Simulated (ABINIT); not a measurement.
**Cl (Cmce): G0W0 with ABINIT, start to end**

Wanted: ground state, empty states, screening and self-energy for Cl (Cmce).

Calculated with ABINIT 10.8.3; PBE and many-body steps on it, plane waves.

## 1. The structure

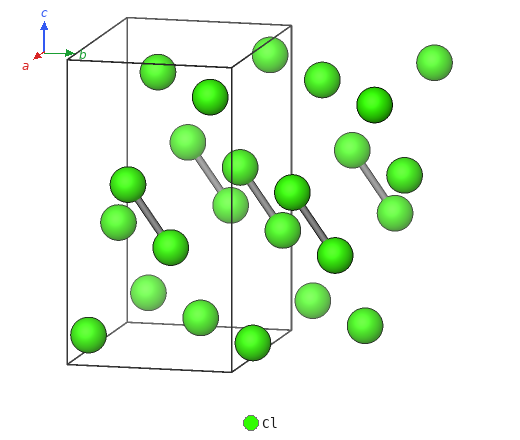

Start, viewed slightly off an axis; chlorine green. 1×2×1 cells are drawn. This picture shows the conventional cell, with its axes. Bonds to atoms that aren't drawn are left out. Some periodic images of atoms are drawn too.

The cell and positions come from the Crystallography Open Database and are kept as given unless a step says otherwise.

## 2. Ground state

This step: ABINIT 10.8.3; DFT, PBE, plane waves, norm-conserving pseudopotentials.

The ground-state density comes first.

Contents of run.abi:

```
acell 3*1.0 Angstrom
rprim 
  3.145000000000 -2.250000000000 0.000000000000
  3.145000000000 2.250000000000 0.000000000000
  0.000000000000 0.000000000000 8.210000000000
ntypat 1
znucl 17
natom 4
typat 1 1 1 1
xred 
  0.870000000000 0.130000000000 0.100000000000
  0.630000000000 0.370000000000 0.600000000000
  0.130000000000 0.870000000000 0.900000000000
  0.370000000000 0.630000000000 0.400000000000
pp_dirpath "pseudos"
pseudos "Cl.upf"
ecut 25
ngkpt 6 6 4
nshiftk 1
shiftk 0 0 0
kptopt 1
chksymbreak 0
nband 20
occopt 1
tolvrs 1e-10
nstep 60
prtwf 0
indata_prefix "in"
outdata_prefix "out"
tmpdata_prefix "tmp"
```

Launch:

```sh
> OMP_NUM_THREADS=1 mpirun -n 4 abinit run.abi > log
```

Numbers of over 12 decimals in the logs are rounded to 6 here.

The log of the run:

```text
.Version 10.8.3 of ABINIT. v10.8.2 released Aug 2026.

 Symmetries : space group Cm c a (# 64); Bravais oC (1-face-center ortho.)
================================================================================
 Values of the parameters that define the memory need of the present run
     intxc =       0    ionmov =       0      iscf =       7    lmnmax =       6
     lnmax =       6     mgfft =      72  mpssoang =       3    mqgrid =    3493
     natom =       4  nloc_mem =       1    nspden =       1   nspinor =       1
    nsppol =       1      nsym =       8    n1xccc =    2501    ntypat =       1
    occopt =       1   xclevel =       2
-    mband =          20        mffmem =           1         mkmem =          10
       mpw =        4710          nfft =       93312          nkpt =          39
================================================================================
  Rough estimation (10% accuracy) of disk space for files :
================================================================================

--------------------------------------------------------------------------------
------------- Echo of variables that govern the present computation ------------
--------------------------------------------------------------------------------
 -outvars: echo values of preprocessed input variables --------
            acell      1.8897261259E+00  1.8897261259E+00  1.8897261259E+00 Bohr

      chksymbreak           0
             ecut      2.50000000E+01 Hartree
-          fftalg         312

              ixc     -101130
              kpt      0.00000000E+00  0.00000000E+00  0.00000000E+00
                       1.66666667E-01  0.00000000E+00  0.00000000E+00
                       3.33333333E-01  0.00000000E+00  0.00000000E+00
                       5.00000000E-01  0.00000000E+00  0.00000000E+00
                       1.66666667E-01  1.66666667E-01  0.00000000E+00
                       3.33333333E-01  1.66666667E-01  0.00000000E+00
                       5.00000000E-01  1.66666667E-01  0.00000000E+00
                      -3.33333333E-01  1.66666667E-01  0.00000000E+00
                      -1.66666667E-01  1.66666667E-01  0.00000000E+00
   [... 28 further rows ...]
                      -3.33333333E-01  3.33333333E-01  5.00000000E-01
                       5.00000000E-01  5.00000000E-01  5.00000000E-01
         kptrlatt        6    0    0      0    6    0      0    0    4
          kptrlen      4.38451851E+01
P           mkmem          10
            natom           4
            nband          20
            ngfft          36      36      72
             nkpt          39
            nstep          60
             nsym           8
           ntypat           1
              occ      2.000000  2.000000  2.000000  2.000000  2.000000  2.000000
                       2.000000  2.000000  2.000000  2.000000  2.000000  2.000000
                       2.000000  2.000000  0.000000  0.000000  0.000000  0.000000
                       0.000000  0.000000
            prtwf           0
            rprim      3.1450000000E+00 -2.2500000000E+00  0.0000000000E+00
[...]
spgroup          64

           tolvrs      1.00000000E-10

             xred      8.7000000000E-01  1.3000000000E-01  1.0000000000E-01
[...]
znucl       17.00000

================================================================================

 chkinp: Checking input parameters for consistency.

================================================================================
== DATASET  1 ==================================================================
-   mpi_nproc: 4, omp_nthreads: 1 (-1 if OMP is not activated)

--- !DatasetInfo
iteration_state: {dtset: 1, }
dimensions: {natom: 4, nkpt: 39, mband: 20, nsppol: 1, nspinor: 1, nspden: 1, mpw: 4710, }
cutoff_energies: {ecut:  25.0, pawecutdg:  -1.0, }
electrons: {nelect:   2.80000000E+01, charge:   0.00000000E+00, occopt:   1.00000000E+00, tsmear:   1.00000000E-02, }

 Real(R)+Recip(G) space primitive vectors, cartesian coordinates (Bohr,Bohr^-1):
 R(1)=  5.9431887 -4.2518838  0.0000000  G(1)=  0.0841299 -0.1175949  0.0000000
 R(2)=  5.9431887  4.2518838  0.0000000  G(2)=  0.0841299  0.1175949  0.0000000
 R(3)=  0.0000000  0.0000000 15.5146515  G(3)=  0.0000000  0.0000000  0.0644552
 Unit cell volume ucvol=  7.8410265E+02 bohr^3
 Angles (23,13,12)=  9.00000000E+01  9.00000000E+01  7.11614758E+01 degrees

 getcut: wavevector=  0.0000  0.0000  0.0000  ngfft=  36  36  72
         ecut(hartree)=     25.000   => boxcut(ratio)=   2.06184

--- Pseudopotential description ------------------------------------------------
- Cl Generated using ONCVPSP code by D. R. Hamann
- 17.00000   7.00000  171031                  znucl, zion, pspdat
12 -101130 2 -1 1028                          pspcod,pspxc,lmax,lloc,mmax
     nproj     2     2     2
  pspatm : epsatm=    9.12776517
         --- l  ekb(1:nproj) -->
[...]
pspatm: atomic psp has been read  and splines computed

   1.02230970E+03                                ecore*ucvol(ha*bohr**3)
--------------------------------------------------------------------------------

_setup2: Arith. and geom. avg. npw (full set) are    4682.410    4682.398

================================================================================

--- !BeginCycle
iteration_state: {dtset: 1, }
solver: {iscf: 7, nstep: 60, nline: 4, wfoptalg: 0, }
tolerances: {tolvrs: 1.00E-10, }

     iter   Etot(hartree)      deltaE(h)  residm     vres2
 ETOT  1  -65.563016520983    -6.556E+01 3.387E-02 2.238E+01
 ETOT  2  -65.589223611204    -2.621E-02 7.050E-03 1.956E+00
 ETOT  3  -65.589587263899    -3.637E-04 4.864E-03 1.545E-01
 ETOT  4  -65.589621889147    -3.463E-05 2.148E-03 4.225E-02
 ETOT  5  -65.589627101151    -5.212E-06 9.614E-04 1.292E-03
 ETOT  6  -65.589627199638    -9.849E-08 2.168E-03 7.950E-05
 ETOT  7  -65.589627205584    -5.946E-09 6.894E-04 1.991E-06
 ETOT  8  -65.589627205738    -1.538E-10 6.133E-04 2.591E-07
 ETOT  9  -65.589627205778    -4.019E-11 3.831E-04 4.428E-09
 ETOT 10  -65.589627205780    -1.918E-12 2.141E-04 2.506E-10
 ETOT 11  -65.589627205780     4.832E-13 1.255E-04 5.578E-12

 At SCF step   11       vres2   =  5.58E-12 < tolvrs=  1.00E-10 =>converged.

 Cartesian components of stress tensor (hartree/bohr^3)
  sigma(1 1)= -3.77370841E-05  sigma(3 2)=  0.00000000E+00
  sigma(2 2)= -9.03805549E-06  sigma(3 1)=  0.00000000E+00
  sigma(3 3)= -2.47279903E-06  sigma(2 1)=  0.00000000E+00

--- !ResultsGS
iteration_state: {dtset: 1, }
comment   : Summary of ground state results
lattice_vectors:
- [  5.9431887,  -4.2518838,   0.0000000, ]
- [  5.9431887,   4.2518838,   0.0000000, ]
- [  0.0000000,   0.0000000,  15.5146515, ]
lattice_lengths: [   7.30753,    7.30753,   15.51465, ]
lattice_angles: [ 90.000,  90.000,  71.161, ] # degrees, (23, 13, 12)
lattice_volume:   7.8410265E+02
convergence: {deltae:  4.832E-13, res2:  5.578E-12, residm:  1.255E-04, diffor: null, }
etotal    :  -6.55896272E+01
entropy   :   0.00000000E+00
fermie    :  -3.02756789E-02
cartesian_stress_tensor: # hartree/bohr^3
- [ -3.77370841E-05,   0.00000000E+00,   0.00000000E+00, ]
- [  0.00000000E+00,  -9.03805549E-06,   0.00000000E+00, ]
- [  0.00000000E+00,   0.00000000E+00,  -2.47279903E-06, ]
pressure_GPa:   4.8297E-01
xred      :
- [  8.7000E-01,   1.3000E-01,   1.0000E-01, Cl]
- [  6.3000E-01,   3.7000E-01,   6.0000E-01, Cl]
- [  1.3000E-01,   8.7000E-01,   9.0000E-01, Cl]
- [  3.7000E-01,   6.3000E-01,   4.0000E-01, Cl]
cartesian_forces: # hartree/bohr
- [  1.80954289E-20,  -1.24535578E-03,   1.35641899E-03, ]
- [  7.26002175E-20,   1.24535578E-03,   1.35641899E-03, ]
- [ -3.70858073E-22,   1.24535578E-03,  -1.35641899E-03, ]
- [ -9.03247883E-20,  -1.24535578E-03,  -1.35641899E-03, ]
force_length_stats: {min:   1.84140802E-03, max:   1.84140802E-03, mean:   1.84140802E-03, }

 Integrated electronic density in atomic spheres:
 ------------------------------------------------
 Atom  Sphere_radius  Integrated_density
[...]
4        2.00000          4.99274342
================================================================================

 ----iterations are completed or convergence reached----

 Mean square residual over all n,k,spin=   23.421E-08; max=  12.545E-05
 reduced coordinates (array xred) for    4 atoms
       0.870000000000      0.130000000000      0.100000000000
       0.630000000000      0.370000000000      0.600000000000
       0.130000000000      0.870000000000      0.900000000000
       0.370000000000      0.630000000000      0.400000000000
 rms dE/dt=  1.2896E-02; max dE/dt=  2.1044E-02; dE/dt below (all hartree)
    1      -0.005295108056      0.005295108056     -0.021044367884
    2       0.005295108056     -0.005295108056     -0.021044367884
    3       0.005295108056     -0.005295108056      0.021044367884
    4      -0.005295108056      0.005295108056      0.021044367884

 cartesian coordinates (angstrom) at end:
    1      3.145000    -1.665000     0.821000
    2      3.145000    -0.585000     4.926000
    3      3.145000     1.665000     7.389000
    4      3.145000     0.585000     3.284000

 cartesian forces (hartree/bohr) at end:
    1      0.000000    -0.00124536     0.00135642
    2      0.000000     0.00124536     0.00135642
    3     -0.000000     0.00124536    -0.00135642
    4     -0.000000    -0.00124536    -0.00135642
 frms,max,avg= 1.0631374E-03 1.3564190E-03   0.000E+00  0.000E+00  0.000E+00 h/b

 cartesian forces (eV/Angstrom) at end:
    1      0.000000    -0.064039     0.069750
    2      0.000000     0.064039     0.069750
    3     -0.000000     0.064039    -0.069750
    4     -0.000000    -0.064039    -0.069750
 frms,max,avg= 5.4668724E-02 6.9749869E-02   0.000E+00  0.000E+00  0.000E+00 e/A
 length scales=  1.889726125908  1.889726125908  1.889726125908 bohr
              =  1.000000000000  1.000000000000  1.000000000000 angstroms
 prteigrs : about to open file out_EIG
 Fermi (or HOMO) energy (hartree) =  -0.03028   Average Vxc (hartree)=  -0.28844
 Eigenvalues (hartree) for nkpt=  39  k points:
 kpt#   1, nband= 20, wtk=  0.00694, kpt=  0.0000  0.0000  0.0000 (reduced coord)
  -0.64091   -0.63353   -0.49406   -0.47435   -0.22600   -0.19657   -0.12661   -0.12203
  -0.10941   -0.10909   -0.05601   -0.04507   -0.03565   -0.03234    0.06046    0.08112
   0.22390    0.24601    0.29106    0.33966
 prteigrs : prtvol=0 or 1, do not print more k-points.

--- !EnergyTerms
iteration_state     : {dtset: 1, }
comment             : Components of total free energy in Hartree
kinetic             :  2.21312281786968E+01
hartree             :  1.26113106288629E+01
xc                  : -1.77898133417971E+01
Ewald energy        : -4.52935173226236E+01
psp_core            :  1.30379574154858E+00
local_psp           : -4.74110710612950E+01
non_local_psp       :  8.85843997082753E+00
total_energy        : -6.55896272057798E+01
total_energy_eV     : -1.78478467962638E+03
band_energy         : -6.75520836384856E+00

 Cartesian components of stress tensor (hartree/bohr^3)
  sigma(1 1)= -3.77370841E-05  sigma(3 2)=  0.00000000E+00
  sigma(2 2)= -9.03805549E-06  sigma(3 1)=  0.00000000E+00
  sigma(3 3)= -2.47279903E-06  sigma(2 1)=  0.00000000E+00

-Cartesian components of stress tensor (GPa)         [Pressure=  4.8297E-01 GPa]
- sigma(1 1)= -1.11026335E+00  sigma(3 2)=  0.00000000E+00
- sigma(2 2)= -2.65908773E-01  sigma(3 1)=  0.00000000E+00
- sigma(3 3)= -7.27522594E-02  sigma(2 1)=  0.00000000E+00

== END DATASET(S) ==============================================================
================================================================================

 -outvars: echo values of variables after computation  --------
           etotal     -6.5589627206E+01
            nband          20
             nkpt          39
          spgroup          64
 [... the other variables as echoed above ...]

 Calculation completed.
```

Wall time 32 s (4 MPI ranks of Arm Neoverse V1, shared host); peak memory 0.36 GiB.

Numbers from this step:

```
total energy               : -1784.7847 eV
gap                        : 2.469 eV
k of the valence top       : 0.5, 0.5, 0
k of the conduction bottom : 0, 0, 0
least direct gap           : 2.525 eV
pressure                   : 0.4830 GPa
```

The gap is indirect, with the least direct gap 0.06 eV higher.

The cutoff was set for levels, not for stress, so the pressure can be off by some GPa.

(Part 1 of 3 ends here.)

[Paths, hosts, dates, memory and timing lines, banners, echoed tables and standing remarks are left out of the program output.]

[Logs are printed without paths, hosts, clocks, repeated set-up lines and the standing remarks that a program may print on its own settings, such as how far it seeks lower states.]

[Runs of the session that timed out or met a known fault of the program may be left out.]

[Hosts, paths, dates, database ids (printed as entryN), source tags and the programs' standing remarks are cut or masked in the printed files.]

[G0W0 gaps are taken among the corrected bands and points alone; a level outside them can change the order at an edge.]

[Where the unnamed code stands beside ABINIT at settings called matched, ABINIT's density can come from a denser mesh and the files from another edition; pairs whose starting gaps differed by over 0.03 eV were left out, so agreement reads better than it is.]
